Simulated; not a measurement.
**Zr2NbN3: what a guessed cell relaxes into**

Where does this trial cell of Zr2NbN3 go when cell and atoms are let free?

Program: an electronic-structure code. Level of theory: DFT PBE, scalar-relativistic, plane waves, PAW. These are calculated values, not measurements.

1 further run of the same task is left out (set aside as unsound or not needed).

**1. The starting structure**

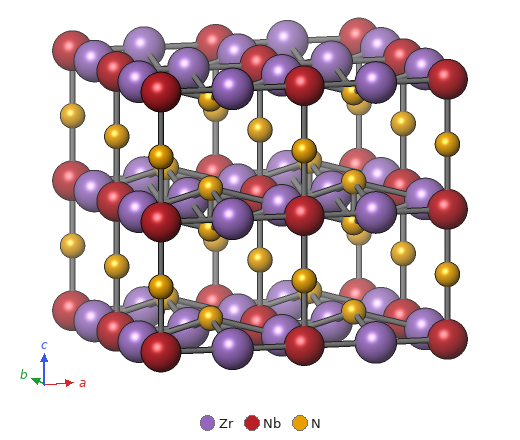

Start, viewed slightly off an axis; zirconium purple, niobium red, nitrogen amber. 2×2×2 cells are drawn. Atoms on the faces are drawn again on the opposite ones.

Structure file:

```xyz
6
Lattice="4.7529 0.0000 0.0000 0.0000 4.7529 0.0000 0.0000 0.0000 4.1642" Properties=species:S:1:pos:R:3 pbc="T T T"
Zr    2.3764    0.0000    0.0000
Zr    0.0000    2.3764    0.0000
Nb    0.0000    0.0000    0.0000
N     0.0000    0.0000    2.0821
N     2.3764    2.3764    0.6525
N     2.3764    2.3764    3.5117
```

Recipe of the guess: random cell by space group and Wyckoff sites (P4/mmm, No. 123). The dimensions are guesses.

**2. The guess as it stands, on a coarse mesh**

input.yaml reads:

```yaml
crystal:
  lattice:
    - [4.75285489, 0.0, 0.0]
    - [0.0, 4.75285489, 0.0]
    - [0.0, 0.0, 4.16419886]
  atoms:
    - { symbol: Zr, position: [0.5, 0.0, 0.0] }
    - { symbol: Zr, position: [0.0, 0.5, 0.0] }
    - { symbol: Nb, position: [0.0, 0.0, 0.0] }
    - { symbol: "N", position: [0.0, 0.0, 0.5] }
    - { symbol: "N", position: [0.5, 0.5, 0.15668675] }
    - { symbol: "N", position: [0.5, 0.5, 0.84331325] }
basis:
  ecutwfc: 420
kpoints:
  mp_grid: { grid: [4, 4, 4] }
hamiltonian:
  xc: pbe
scf:
  occupations: { method: gaussian, width: 0.1 }
  lower_state_search: "off"
output:
  forces: true
  stress: true
  eigenvalues: true
```

Started as:

```
$ dft run input.yaml --threads 1 --pin off --max-ram 2560MiB --backend cpu --events-out ev --progress --plain --runs-dir out
```

Output, shortened:

```text
Warning: RAYON_NUM_THREADS=1 ignored (pool sized by the plan → 1); use --threads N
[...]
Pseudopotentials: kind: paw
Pseudopotential: Zr, paw, valence charge 12, recommended cutoff 420 eV (normal), Zr.paw
Pseudopotential: Nb, paw, valence charge 13, recommended cutoff 420 eV (normal), Nb.paw
Pseudopotential: N, paw, valence charge 5, recommended cutoff 420 eV (normal), N.paw
Functional definition: PBE
[...]
Crystal: 6 atoms, lattice volume = 94.068 Å³
Basis set: ecut = 420 eV, 1821 PW (Γ), exchange–correlation on 64×64×60 points (8 copies of the dense FFT grid, shifted against one another)
Bands: 32, of which v1, the nominal top of the filled ones, is band 26 counted from 1 (25 counted from 0)
Symmetry: 16 space group operations
[...]
SCF converged after 8 iterations
Free energy (F): -14066.947325 eV
[...]
E sigma→0 (E₀):  -14066.931907 eV
Entropy (-TS):   -0.030836 eV (-5.139 meV/atom)
Fermi energy:    12.147276 eV
[...]
--- Forces (eV/Å), atoms counted from 1 ---
  atom   1  Zr    -0.00000000     0.00000000     0.00000000
  atom   2  Zr     0.00000000     0.00000000     0.00000000
  atom   3  Nb    -0.00000000    -0.00000000     0.00000000
  atom   4  N     -0.00000000     0.00000000     0.00000000
  atom   5  N      0.00000000     0.00000000     1.50830214
  atom   6  N      0.00000000     0.00000000    -1.50830214
[...]
--- Stress (GPa, compression-positive) ---
       16.554786       0.000000       0.000000
        0.000000      16.554786       0.000000
        0.000000       0.000000       0.275772
  P = ⅓ Tr σ = 11.1284 GPa (111.284 kbar)
--- Band table (eV; the first three rows and the last of 18) ---
[...]
```

Run time: 4.4 s. Hardware: 1 thread of Intel Xeon Platinum 8175M at 2.50GHz (Skylake/Cascade Lake), shared host; peak memory 0.41 GiB.

Read-out: pressure 11.1 GPa, largest force 1.51 eV/Å, gap on this mesh none (metal). A cheap, loose relaxation comes first.

**3. Coarse relaxation**

Changes to input.yaml since step 2:

```diff
@@ -25 +25,6 @@
   eigenvalues: true
+relax:
+  adjacent_minimum: "off"
+  f_tol: 0.04
+  max_steps: 70
+  cell: { stress_tol: 0.4 }
```

Started as:

```
$ dft run input.yaml --threads 1 --pin off --max-ram 2560MiB --backend cpu --events-out ev --progress --plain --runs-dir out
```

Output:

```text
Warning: RAYON_NUM_THREADS=1 ignored (pool sized by the plan → 1); use --threads N
Engine: dft, x86_64-unknown-linux-gnu
Pseudopotentials: kind: paw
Pseudopotential: Zr, paw, valence charge 12, recommended cutoff 420 eV (normal), Zr.paw
Pseudopotential: Nb, paw, valence charge 13, recommended cutoff 420 eV (normal), Nb.paw
Pseudopotential: N, paw, valence charge 5, recommended cutoff 420 eV (normal), N.paw
Functional definition: PBE
  parameter kappa = 0.804
  parameter beta = 0.06672455060314922
  exchange = pbe_x(kappa = kappa, mu = beta*pi^2/3)
  correlation = pbe_c(beta = beta)
Crystal: 6 atoms, lattice volume = 94.068 Å³
Basis set: ecut = 420 eV, 1821 PW (Γ), exchange–correlation on 64×64×60 points (8 copies of the dense FFT grid, shifted against one another)
Bands: 32, of which v1, the nominal top of the filled ones, is band 26 counted from 1 (25 counted from 0)
Symmetry: 16 space group operations
Space group: P4/mmm (ITA 123), of the structure as read, at distance tolerance 4.5e-5 Å
k-points: 18 of 64
Non-local potential: Zr, projectors of the file, l = 0: 3, l = 1: 2, l = 2: 2, l = 3: 2
Non-local potential: Nb, projectors of the file, l = 0: 3, l = 1: 2, l = 2: 2, l = 3: 1
Non-local potential: N, projectors of the file, l = 0: 2, l = 1: 2, l = 2: 1
PAW form: soft (Blöchl's): semilocal exchange-correlation on the pseudo side does not see the compensation charge
PAW one-centre angular grid: Zr, 590 points (default); XC on 64 Gauss nodes
PAW one-centre angular grid: Nb, 590 points (default); XC on 64 Gauss nodes
PAW one-centre angular grid: N, 110 points (default); XC on 64 Gauss nodes
Initial density: superposition of atomic densities (neutral atoms: chi_scale 0, normalization atom), corrected by the library's trained network
Initial wavefunctions: pseudopotential atomic-orbital guess
Functional: x = pbe(κ = 0.804, μ = 0.2195149727645171), c = pbe(β = 0.06672455060314922)
SCF iter   1: F=—  HF=-14067.009535 eV  |F-HF|=—  |Δ(HF+E_count)|=         —  Δρ=1.85e-2  dr2=4.97e-1  ethr=1.77e-3  ⟨swp⟩=5.1  Hψ=2253  notcnv=0
preconditioner: auto → Kerker (q_TF=auto, 2.472 Å⁻¹)  [metal: Δε(μ)=0.015 eV  Ē_g=6.290 eV  σ=0.100 eV  W_gap=0.08  n_scr=26 (ndim 8)  ℏωp=19.5 eV  f_vac=0.000  D(μ)=6.81/eV (n_scr^D=80)]
SCF iter   2: F=—  HF=-14066.963573 eV  |F-HF|=—  |Δ(HF+E_count)|=   4.60e-2  Δρ=1.01e-2  dr2=1.49e-1  ethr=9.56e-4  ⟨swp⟩=1.4  Hψ=728  notcnv=0  defer=7
SCF iter   3: F=—  HF=-14066.946360 eV  |F-HF|=—  |Δ(HF+E_count)|=   1.72e-2  Δρ=2.02e-3  dr2=7.66e-3  ethr=2.87e-4  ⟨swp⟩=2.0  Hψ=702  notcnv=0  defer=7
SCF iter   4: F=—  HF=-14066.947130 eV  |F-HF|=—  |Δ(HF+E_count)|=   7.70e-4  Δρ=7.50e-4  dr2=1.17e-3  ethr=1.47e-5  ⟨swp⟩=2.1  Hψ=867  notcnv=0  defer=15
SCF iter   5: F=—  HF=-14066.947507 eV  |F-HF|=—  |Δ(HF+E_count)|=   3.77e-4  Δρ=2.87e-4  dr2=1.61e-4  ethr=2.25e-6  ⟨swp⟩=2.0  Hψ=771  notcnv=0  defer=15
SCF iter   6: F=—  HF=-14066.947533 eV  |F-HF|=—  |Δ(HF+E_count)|=   2.61e-5  Δρ=8.15e-5  dr2=7.84e-6  ethr=3.09e-7  ⟨swp⟩=2.0  Hψ=773  notcnv=0  defer=15
SCF iter   7: F=—  HF=-14066.947324 eV  |F-HF|=—  |Δ(HF+E_count)|=   2.08e-4  Δρ=1.86e-5  dr2=3.19e-7  ethr=1.51e-8  ⟨swp⟩=2.0  Hψ=907  notcnv=0  defer=15
SCF iter   8: F=-14066.947325 eV  HF=-14066.947325 eV  |F-HF|=1.87e-8  |Δ(HF+E_count)|=   4.27e-7  Δρ=5.90e-6  dr2=5.18e-8  ethr=1.92e-10  ⟨swp⟩=7.8  Hψ=2434  notcnv=0
SCF 1 converged in 8 iterations: F = -14066.947325 eV  dr2 = 5.18e-8
relax step   1: F+E_penalty+E_count = -14066.94732485 eV  Δ(F+E_penalty+E_count) = +0.000e0 eV  max|allowed force component| = 1.508e0 eV/Å  Δτ_max = 0.0000 Å  P = +11.128 GPa  Ω = 94.068 Å³  (8 SCF iters, dr2 threshold 1.00e-7 eV, accepted)
Crystal: 6 atoms, lattice volume = 102.262 Å³
Basis set: ecut = 420 eV, 1977 PW (Γ), exchange–correlation on 64×64×60 points (8 copies of the dense FFT grid, shifted against one another)
Initial density: handed on by an earlier stage of this run
Initial wavefunctions: those handed on with the density
iter 1 solved again at ethr=1.46e-3 eV; its pass at ethr=3.10e-3 eV (dr2=7.61e-1 eV) is discarded
SCF iter   1: F=—  HF=-14067.532223 eV  |F-HF|=—  |Δ(HF+E_count)|=         —  Δρ=1.82e-2  dr2=7.62e-1  ethr=1.46e-3  ⟨swp⟩=1.0  Hψ=3438  notcnv=0
preconditioner: auto → LDOS  [metal: Δε(μ)=0.026 eV  Ē_g=5.837 eV  σ=0.100 eV  W_gap=0.15  n_scr=26 (ndim 8)  ℏωp=18.7 eV  f_vac=0.019  D(μ)=5.61/eV (n_scr^D=48)  β→1.0]
SCF iter   2: F=—  HF=-14067.371636 eV  |F-HF|=—  |Δ(HF+E_count)|=   1.61e-1  Δρ=7.41e-3  dr2=4.69e-2  ethr=1.46e-3  ⟨swp⟩=2.2  Hψ=1004  notcnv=0  defer=3
preconditioner: auto → Kerker (q_TF=auto, 2.437 Å⁻¹)  [metal: Δε(μ)=0.054 eV  Ē_g=5.803 eV  σ=0.100 eV  W_gap=0.29  n_scr=26 (ndim 8)  ℏωp=18.7 eV  f_vac=0.002  D(μ)=4.71/eV (n_scr^D=38)  β→0.5]
SCF iter   3: F=—  HF=-14067.373920 eV  |F-HF|=—  |Δ(HF+E_count)|=   2.28e-3  Δρ=3.92e-3  dr2=2.21e-2  ethr=9.02e-5  ⟨swp⟩=2.1  Hψ=951  notcnv=0  defer=5
SCF iter   4: F=—  HF=-14067.372339 eV  |F-HF|=—  |Δ(HF+E_count)|=   1.58e-3  Δρ=1.41e-3  dr2=3.51e-3  ethr=4.25e-5  ⟨swp⟩=2.0  Hψ=614  notcnv=0  defer=5
SCF iter   5: F=—  HF=-14067.372543 eV  |F-HF|=—  |Δ(HF+E_count)|=   2.04e-4  Δρ=3.64e-4  dr2=2.61e-4  ethr=6.76e-6  ⟨swp⟩=2.3  Hψ=753  notcnv=0  defer=5
SCF iter   6: F=—  HF=-14067.372008 eV  |F-HF|=—  |Δ(HF+E_count)|=   5.35e-4  Δρ=8.13e-5  dr2=1.20e-5  ethr=5.03e-7  ⟨swp⟩=2.0  Hψ=832  notcnv=0  defer=6
SCF iter   7: F=-14067.372016 eV  HF=-14067.372016 eV  |F-HF|=2.54e-8  |Δ(HF+E_count)|=   7.71e-6  Δρ=2.07e-5  dr2=4.65e-7  ethr=1.15e-9  ⟨swp⟩=6.0  Hψ=2752  notcnv=0
SCF 2 converged in 7 iterations: F = -14067.372016 eV  dr2 = 4.65e-7
relax step   2: F+E_penalty+E_count = -14067.37201579 eV  Δ(F+E_penalty+E_count) = -4.247e-1 eV  max|allowed force component| = 5.119e-1 eV/Å  Δτ_max = 0.0150 Å  P = -1.835 GPa  Ω = 102.262 Å³  energy of the carried Pulay correction = -1.549e-2 eV  (7 SCF iters, dr2 threshold 6.00e-7 eV, accepted)
Crystal: 6 atoms, lattice volume = 100.152 Å³
Basis set: ecut = 420 eV, 1945 PW (Γ), exchange–correlation on 64×64×60 points (8 copies of the dense FFT grid, shifted against one another)
iter 1 solved again at ethr=1.19e-4 eV; its pass at ethr=3.10e-3 eV (dr2=6.18e-2 eV) is discarded
SCF iter   1: F=—  HF=-14067.392525 eV  |F-HF|=—  |Δ(HF+E_count)|=         —  Δρ=6.58e-3  dr2=6.49e-2  ethr=1.19e-4  ⟨swp⟩=1.1  Hψ=2936  notcnv=0
preconditioner: auto → Kerker (q_TF=auto, 2.446 Å⁻¹)  [metal: Δε(μ)=0.045 eV  Ē_g=5.860 eV  σ=0.100 eV  W_gap=0.24  n_scr=26 (ndim 8)  ℏωp=18.9 eV  f_vac=0.000  D(μ)=4.28/eV (n_scr^D=30)]
SCF iter   2: F=—  HF=-14067.385342 eV  |F-HF|=—  |Δ(HF+E_count)|=   7.18e-3  Δρ=2.36e-3  dr2=9.49e-3  ethr=1.19e-4  ⟨swp⟩=1.9  Hψ=621  notcnv=0
SCF iter   3: F=—  HF=-14067.384037 eV  |F-HF|=—  |Δ(HF+E_count)|=   1.30e-3  Δρ=6.10e-4  dr2=4.05e-4  ethr=1.83e-5  ⟨swp⟩=2.0  Hψ=693  notcnv=0
SCF iter   4: F=—  HF=-14067.383367 eV  |F-HF|=—  |Δ(HF+E_count)|=   6.71e-4  Δρ=1.31e-4  dr2=1.47e-5  ethr=7.80e-7  ⟨swp⟩=2.2  Hψ=771  notcnv=0
SCF iter   5: F=—  HF=-14067.383369 eV  |F-HF|=—  |Δ(HF+E_count)|=   2.47e-6  Δρ=3.82e-5  dr2=1.78e-6  ethr=2.83e-8  ⟨swp⟩=2.0  Hψ=780  notcnv=0
SCF iter   6: F=-14067.383370 eV  HF=-14067.383370 eV  |F-HF|=6.53e-9  |Δ(HF+E_count)|=   6.26e-7  Δρ=1.32e-5  dr2=2.87e-7  ethr=1.15e-9  ⟨swp⟩=5.4  Hψ=2206  notcnv=0
SCF 3 converged in 6 iterations: F = -14067.383370 eV  dr2 = 2.87e-7
relax step   3: F+E_penalty+E_count = -14067.38337000 eV  Δ(F+E_penalty+E_count) = -1.135e-2 eV  max|allowed force component| = 4.253e-1 eV/Å  Δτ_max = 0.0115 Å  P = +0.690 GPa  Ω = 100.152 Å³  energy of the carried Pulay correction = -1.163e-2 eV  (6 SCF iters, dr2 threshold 6.00e-7 eV, accepted)
[... 12 lines left out ...]
relax step   4: F+E_penalty+E_count = -14067.39097003 eV  Δ(F+E_penalty+E_count) = -7.600e-3 eV  max|allowed force component| = 2.775e-1 eV/Å  Δτ_max = 0.0080 Å  P = -0.183 GPa  Ω = 101.002 Å³  energy of the carried Pulay correction = -1.320e-2 eV  (6 SCF iters, dr2 threshold 6.00e-7 eV, accepted)
[... 11 lines left out ...]
relax step   5: F+E_penalty+E_count = -14067.39195819 eV  Δ(F+E_penalty+E_count) = -9.882e-4 eV  max|allowed force component| = 9.318e-2 eV/Å  Δτ_max = 0.0058 Å  P = +0.113 GPa  Ω = 101.126 Å³  energy of the carried Pulay correction = -1.342e-2 eV  (6 SCF iters, dr2 threshold 6.00e-7 eV, accepted)
[... 12 lines left out ...]
relax step   6: F+E_penalty+E_count = -14067.39205544 eV  Δ(F+E_penalty+E_count) = -9.725e-5 eV  max|allowed force component| = 4.276e-3 eV/Å  Δτ_max = 0.0014 Å  P = -0.007 GPa  Ω = 101.141 Å³  energy of the carried Pulay correction = -1.345e-2 eV  (6 SCF iters, dr2 threshold 5.43e-7 eV, accepted)
[... 11 lines left out ...]
relax step   7: F+E_penalty+E_count = -14067.41860290 eV  Δ(F+E_penalty+E_count) = -2.655e-2 eV  max|allowed force component| = 5.682e-3 eV/Å  Δτ_max = 0.0000 Å  P = +0.323 GPa  Ω = 101.141 Å³  stress off target by 4.62e-1 GPa  SCF on the basis re-selected at this cell (its energy is not comparable with the rows above)  (6 SCF iters)
[... 13 lines left out ...]
relax step   8: F+E_penalty+E_count = -14067.41848326 eV  Δ(F+E_penalty+E_count) = +1.196e-4 eV  max|allowed force component| = 9.702e-4 eV/Å  Δτ_max = 0.0007 Å  P = +0.017 GPa  Ω = 101.483 Å³  energy of the carried Pulay correction = -6.541e-4 eV  (6 SCF iters, dr2 threshold 5.33e-7 eV, accepted)
iter 1 solved again at ethr=2.66e-8 eV; its pass at ethr=3.10e-3 eV (dr2=1.38e-5 eV) is discarded
SCF iter   1: F=—  HF=-14067.419140 eV  |F-HF|=—  |Δ(HF+E_count)|=         —  Δρ=2.06e-5  dr2=1.03e-7  ethr=2.66e-8  ⟨swp⟩=4.3  Hψ=4187  notcnv=0
preconditioner: auto → Kerker (q_TF=auto, 2.441 Å⁻¹)  [metal: Δε(μ)=0.030 eV  Ē_g=5.861 eV  σ=0.100 eV  W_gap=0.17  n_scr=26 (ndim 8)  ℏωp=18.8 eV  f_vac=0.000  D(μ)=4.16/eV (n_scr^D=30)]
SCF iter   2: F=—  HF=-14067.419128 eV  |F-HF|=—  |Δ(HF+E_count)|=   1.23e-5  Δρ=1.02e-5  dr2=1.82e-8  ethr=1.98e-10  ⟨swp⟩=3.0  Hψ=1144  notcnv=0
iter 3 did not close the SCF: its close was put off for the readings that it lacked (scf_convergence_deferred on its scf_iter line)
SCF iter   3: F=-14067.419128 eV  HF=-14067.419128 eV  |F-HF|=3.88e-8  |Δ(HF+E_count)|=   3.40e-7  Δρ=3.49e-6  dr2=3.77e-9  ethr=3.50e-11  ⟨swp⟩=2.0  Hψ=796  notcnv=0
iter 4 did not close the SCF: its close was put off for the readings that it lacked (scf_convergence_deferred on its scf_iter line)
SCF iter   4: F=-14067.419128 eV  HF=-14067.419128 eV  |F-HF|=1.07e-10  |Δ(HF+E_count)|=   3.92e-8  Δρ=6.48e-7  dr2=9.19e-10  ethr=7.25e-12  ⟨swp⟩=2.0  Hψ=810  notcnv=0
iter 5 did not close the SCF: its close was put off for the readings that it lacked (scf_convergence_deferred on its scf_iter line)
SCF iter   5: F=-14067.419128 eV  HF=-14067.419128 eV  |F-HF|=3.46e-11  |Δ(HF+E_count)|=  2.80e-10  Δρ=2.76e-7  dr2=1.71e-10  ethr=1.77e-12  ⟨swp⟩=2.0  Hψ=775  notcnv=0
SCF iter   6: F=-14067.419128 eV  HF=-14067.419128 eV  |F-HF|=7.28e-12  |Δ(HF+E_count)|=  9.46e-11  Δρ=5.32e-8  dr2=2.77e-12  ethr=1.00e-12  ⟨swp⟩=1.6  Hψ=1480  notcnv=0
SCF 9 converged in 6 iterations: F = -14067.419128 eV  dr2 = 2.77e-12
relax step   9: F+E_penalty+E_count = -14067.41912843 eV  Δ(F+E_penalty+E_count) = -6.452e-4 eV  max|allowed force component| = 1.007e-3 eV/Å  Δτ_max = 0.0000 Å  P = +0.019 GPa  Ω = 101.483 Å³  stress off target by 2.40e-2 GPa  SCF on the basis re-selected at this cell (its energy is not comparable with the rows above)  (6 SCF iters)
basis re-selected at this cell: Δ(F+E_penalty+E_count) = -6.452e-4 eV, ΔP = +0.001 GPa vs the last step (what re-selecting the basis moved, of the pressure what is left beyond the Pulay correction that the steps carried, after the strain that the cell walked since its last selection, with what the two solves' SCF thresholds leave and, on support functions, any second-order correction that the steps lacked; it is no measure of the basis error at this ecutwfc). This SCF's stress stands 2.40e-2 GPa from its target on what of the cell is left free (relax.cell.stress_tol is 4.00e-1 GPa) and its largest allowed force component is 1.01e-3 eV/Å (relax.f_tol is 4.00e-2 eV/Å): within both
SCF converged after 6 iterations
Free energy (F): -14067.419128 eV
Harris-Foulkes:  -14067.419128 eV  (|F-HF|=7.28e-12)
Internal energy: -14067.398310 eV  (E = F + TS)
E sigma→0 (E₀):  -14067.408719 eV
Entropy (-TS):   -0.020818 eV (-3.470 meV/atom)
Fermi energy:    11.162627 eV
--- Per-component energies (eV) ---
  E_band       = -405.629111
  E_kinetic    = 1449.607293
  E_local      = -3448.868167  (includes V_loc(G=0)·N_el)
  E_nonlocal   = 424.297522
  E_hartree    = 1157.593586
  E_xc         = -675.940911
  E_vxc        = -819.736684  (∫ρ·V_xc dr)
  E_paw        = -9363.337468  (= ΣΔE_a)
  E_vpaw       = -326.116606  (= ΣTr[D̂ρ^β])
  E_aug_tail   = 0.000322  (compensation charges beyond the density's cutoff)
  E_ewald      = -3610.750487
  E_smearing   = -0.020818  (= −TS)
  E_closure    = 0.000000  (closes the sum)
  Σ components = -14067.419128   (vs F -14067.419128, Δ=0.00e0)
--- Forces (eV/Å), atoms counted from 1 ---
  atom   1  Zr     0.00000000     0.00000000     0.00000000
  atom   2  Zr     0.00000000     0.00000000     0.00000000
  atom   3  Nb    -0.00000000    -0.00000000     0.00000000
  atom   4  N      0.00000000     0.00000000     0.00000000
  atom   5  N      0.00000000     0.00000000    -0.00100737
  atom   6  N      0.00000000     0.00000000     0.00100737
  max |Σ_I F_I| component: 1.96e-29 eV/Å
--- Stress (GPa, compression-positive) ---
        0.023962       0.000000       0.000000
        0.000000       0.023962       0.000000
        0.000000       0.000000       0.008537
  P = ⅓ Tr σ = 0.0188 GPa (0.188 kbar)
--- Band table (eV; the first three rows and the last of 18) ---
  k-point 0: bands = ["-43.1961", "-38.4159", "-38.4096", "-20.1571", "-20.1571", "-19.4746", "-16.4785", "-16.4723", "-16.4192", "-16.4192", "-15.8823", "-15.8823", "-9.6714", "-3.0605", "1.8442", "5.0805", "5.0805", "5.1765", "7.2127", "7.9491", "8.1080", "8.7291", "8.7291", "8.8935", "8.8935", "9.6613", "10.8273", "10.8273", "10.9689", "11.2185", "13.2731", "14.3085"]
  k-point 1: bands = ["-43.1954", "-38.4150", "-38.4087", "-20.1541", "-20.1541", "-19.5193", "-16.4980", "-16.4907", "-16.4175", "-16.4175", "-15.8813", "-15.8813", "-9.6445", "-2.4485", "1.2812", "5.1781", "5.1781", "6.1076", "6.9900", "6.9900", "7.2706", "7.5341", "8.1035", "8.1259", "10.0365", "10.0365", "11.6117", "11.6117", "11.6791", "12.1199", "13.3602", "14.3189"]
  k-point 2: bands = ["-43.1947", "-38.4142", "-38.4079", "-20.1511", "-20.1511", "-19.5634", "-16.5174", "-16.5090", "-16.4157", "-16.4157", "-15.8802", "-15.8802", "-9.6171", "-1.6789", "0.8698", "5.3046", "5.3046", "5.7797", "6.2906", "6.2906", "6.9672", "7.3303", "8.1432", "8.1443", "9.7627", "9.7627", "12.8165", "12.8165", "13.0913", "13.5960", "13.6217", "14.3292"]
  k-point 17: bands = ["-43.1772", "-38.4362", "-38.4362", "-19.5688", "-19.5688", "-19.5395", "-16.7229", "-16.6686", "-16.6207", "-16.5346", "-16.5346", "-16.2958", "-9.2351", "-1.6828", "0.6622", "4.1223", "4.1223", "5.8422", "6.9722", "6.9722", "7.1961", "10.7306", "10.8314", "11.1925", "11.1925", "11.2383", "11.2383", "12.1620", "12.2277", "12.2663", "12.3948", "12.8812"]
--- Relaxed structure (7 steps of the walk, 7 accepted, 2 SCFs on fresh bases) ---
  F+E_penalty+E_count = -14067.41912843 eV   max|allowed force component| = 1.007e-3 eV/Å   (the final SCF, on the basis selected at the relaxed cell)
  cell:  # Å, volume = 101.4832 Å³
    - [4.995600157214176, -1.478084970258988e-34, 0.0]
    - [-1.478084970258988e-34, 4.995600157214176, 0.0]
    - [0.0, 0.0, 4.066481968102834]
  atoms:
    - { symbol: Zr, position: [0.5, -6.3314904573176725e-37, 6.943006063103043e-20] }
    - { symbol: Zr, position: [6.086145202096598e-35, 0.5, 6.943006063103043e-20] }
    - { symbol: Nb, position: [-1.1317539192455312e-35, 3.165745228658829e-36, 6.943006063103043e-20] }
    - { symbol: N, position: [-1.1475826453888254e-35, 3.165745228658829e-36, 0.5] }
    - { symbol: N, position: [0.5, 0.5, 0.15988307890495096] }
    - { symbol: N, position: [0.5, 0.5, 0.8401169210950491] }
```

It took 48 s on 1 thread of Intel Xeon Platinum 8175M at 2.50GHz (Skylake/Cascade Lake), shared host; peak memory 0.47 GiB.

Relaxation path:

```csv
step,energy from step 1 (eV/cell),largest force component (eV/Å),pressure (GPa),volume (Å³)
1,0.0000,1.5083,11.13,94.07
2,-0.4247,0.5119,-1.83,102.26
3,-0.4360,0.4253,0.69,100.15
4,-0.4436,0.2775,-0.18,101.00
5,-0.4446,0.0932,0.11,101.13
6,-0.4447,0.0043,-0.01,101.14
7,-0.4713,0.0057,0.32,101.14
8,-0.4712,0.0010,0.02,101.48
9,-0.4718,0.0010,0.02,101.48
```

Step 1 is the start. Steps 7, 9 each repeat the geometry before them on a plane-wave basis chosen anew, so the energy can jump there without any move.

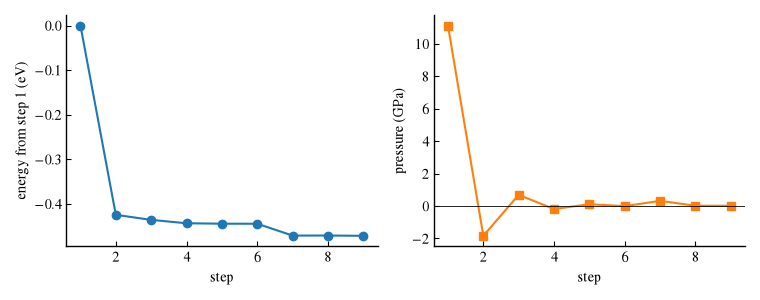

Energy and pressure along the relaxation.

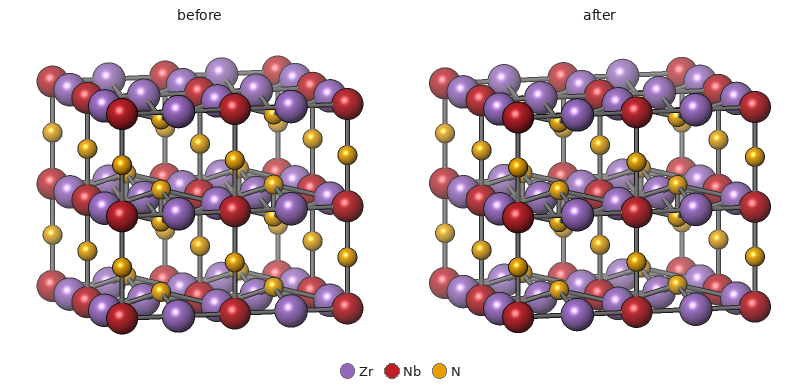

The structure before (left) and after (right) the relaxation, drawn at the same scale.

|  | before | after | change |
| --- | --- | --- | --- |
| a (Å) | 4.753 | 4.996 | +5.1 % |
| b (Å) | 4.753 | 4.996 | +5.1 % |
| c (Å) | 4.164 | 4.066 | -2.3 % |
| volume (Å³/atom) | 15.68 | 16.91 | +7.9 % |
| shortest distance (Å) | 1.305 | 1.300 | -0.4 % |
| space group (0.01 Å) | P4/mmm | P4/mmm | same |

Forces and stress were held to the start's 16 operations: a distortion of lower symmetry was not tested.

[end of part 1 of 3]
